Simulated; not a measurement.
# The crystal structure of GaCuSe₂

GaCuSe₂ (space group R3̄m, No. 166), with a = 3.657 Å and c = 17.802 Å. Cell and atoms were relaxed with LDA.

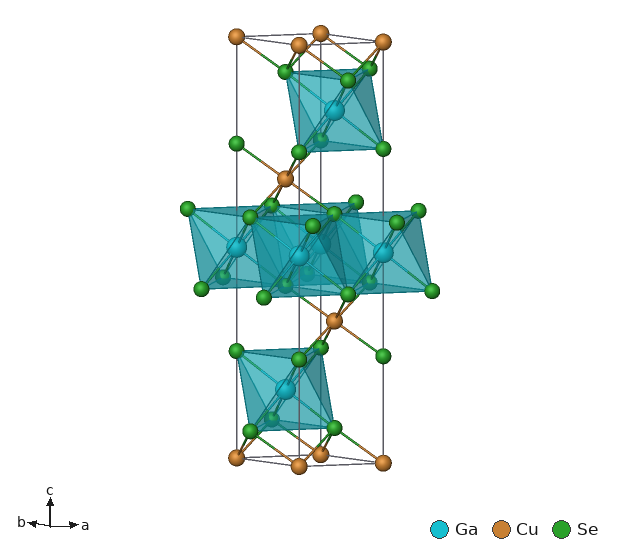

The Ga atoms sit inside the shaded polyhedra. The frame is the conventional cell. Atoms beyond the cell are drawn where they complete the neighbours of those inside.

Around each Ga lie six Se, at the corners of an octahedron, 2.62 Å away. Each Cu has six Se neighbours, 2.54 Å away, at the corners of an octahedron. The GaSe₆ octahedra share edges with one another. The CuSe₆ octahedra share edges with one another. Each Se is bound to three Cu and three Ga. Taken together, the bonds run through the whole crystal in three dimensions.

With 3 formula units in a cell of 206.2 Å³ the density is 7.04 g/cm³. This arrangement was built for the calculation; it isn't taken from a measured crystal.

Cost of the run (cell relaxation, LDA, GaCuSe2, 4 atoms, k-mesh 15×15×15, cutoff 420 eV): 33 s of wall time on 2 threads of Intel Xeon Platinum 8488C (Sapphire Rapids), shared host.
